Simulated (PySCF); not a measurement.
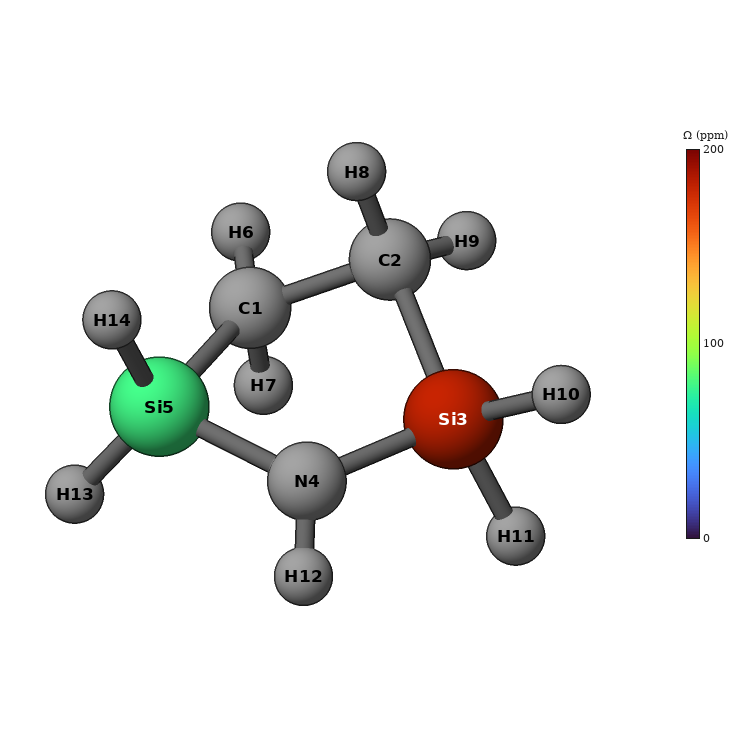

The Si atoms are coloured by the span of their shielding tensor. Geometry: a frame of a GFN2-xTB molecular-dynamics simulation, not a minimum. Level of theory: GIAO PBE0/pcSseg-1 NMR shielding, non-relativistic, gas phase (PySCF 2.14.0). Principal shieldings σ11 ≤ σ22 ≤ σ33, span Ω = σ33 − σ11, skew κ = 3(σiso − σ22)/Ω.

Question. Which Si atom has the most anisotropic shielding?

Answer. Si3, with a span of 181 ppm.

Give the shielding tensors of the Si atoms.

```
atom    σ11    σ22    σ33   σiso      Ω     κ
 Si3  293.2  328.3  474.1  365.2  180.9  0.61
 Si5  340.8  368.5  420.1  376.5   79.3  0.30
```

Shieldings and span in ppm.

Timing: the PBE0/pcSseg-1 NMR shielding run behind this (14 atoms in its input) needed 36 s (wall time) on one thread (processor not recorded).
